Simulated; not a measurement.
# SrHfO3 (model cell, started as cubic perovskite with Hf in the octahedra), mode at q = (0.25, -0.5, -0.5) of 180.5i cm⁻¹, pattern of space group no. 140: energy from the parent against largest atomic shift, fitted and tested on a withheld row

System: SrHfO3 (model cell, started as cubic perovskite with Hf in the octahedra), mode at q = (0.25, -0.5, -0.5) of 180.5i cm⁻¹, pattern of space group no. 140, 4 Sr, 4 Hf and 12 O in the cell. Cell as run: a = 5.754, b = 5.754, c = 9.098 Å, angles 71.6, 71.6, 90.0°, 20 atoms. From the study “What SrHfO3 (model cell, started as cubic perovskite with Hf in the octahedra) distorts into”.

Method: DFT LDA, scalar-relativistic, plane waves, PAW; PAW set soft_1. Settings shared by all rows: cutoff 420 eV. Each path keeps the symmetry of its pattern, so a lower phase may lie along a pattern not tried. Spin-orbit coupling is left out, which can matter for the heavy elements here. The starting cell was built on a prototype and not taken from a measurement, so the phase need not exist.

The table, with one value held back:

```csv
largest atomic shift (Å),energy from the parent (meV/atom)
0,0.00
0.04,-0.61
0.08,-2.40
0.14,-7.05
0.22,-15.76
0.32,-27.17
0.45,-32.89
0.6,?
```

Fit the rows given and predict the energy from the parent at largest atomic shift = 0.6 Å.

**Law.** Measured from the parent, where it is zero, the energy is expanded in even powers of the amplitude, as for a mode whose two signs are alike. In symbols, E = c2 u² + c4 u⁴ + c6 u⁶, with energy from the parent in meV/atom.

**Fit.** Least squares on 6 rows gives c2 = -382.777, c4 = 1207.26 and c6 = -588.051.

```csv
largest atomic shift (Å),computed,fit,computed − fit
0.04,-0.61,-0.609,-0.001
0.08,-2.40,-2.400,0.000
0.14,-7.05,-7.043,-0.007
0.22,-15.76,-15.765,0.005
0.32,-27.17,-27.169,-0.001
0.45,-32.89,-32.890,0.000
```

The quadratic term is negative, so the parent is unstable along this mode; the fit's minimum lies at u = 0.428 Å, 33.2 meV/atom down.

**Prediction.** At largest atomic shift = 0.6 Å the law predicts -8.775 meV/atom. The computed value is -6.37 meV/atom, 2.405 above the prediction. The row lies beyond the fitted rows, so this is an extrapolation. The miss is 680 times the rms residual of the fit, 0.004.

So the prediction fails: the law follows the fitted rows but not this one.

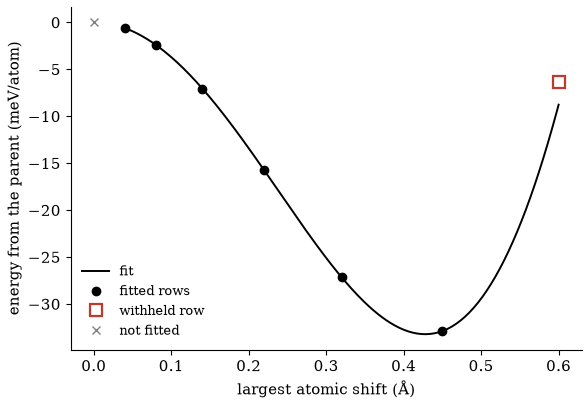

The rows, the fitted law and the withheld row.

Wall times in the study that this comes from, which may hold more runs than are used here (LDA, SrHfO3, cutoff 420 eV), all on 8 threads of Arm Neoverse V2, shared host:

| run | atoms | k-mesh | q-mesh | runs | wall time |
| --- | --- | --- | --- | --- | --- |
| SCF | 5 | 4×4×4 | – | 1 | 0.54 s |
| cell relaxation | 5 | 6×6×6 | – | 1 | 3.9 s |
| cell relaxation | 5 | 8×8×8 | – | 1 | 1.9 s |
| DFPT phonons | 5 | 8×8×8 | – | 1 | 42 s |
| DFPT phonons | 5 | 8×8×8 | 4×4×4 | 1 | 8.7 min |
| SCF | 10 | 6×6×6 | – | 24 | 1.6 to 5.3 s each |
| cell relaxation | 10 | 6×6×6 | – | 6 | 6.1 to 37 s each |
| DFPT phonons | 10 | 6×6×6 | – | 3 | 3.6 to 5.6 min each |
| SCF | 20 | 4×4×4 | – | 8 | 4 to 4.7 s each |

[Logs are printed without paths, hosts, clocks, repeated set-up lines and the standing remarks that a program may print on its own settings, such as how far it seeks lower states.]

[Hosts, paths, dates, database ids (printed as entryN), source tags and the programs' standing remarks are cut or masked in the printed files.]
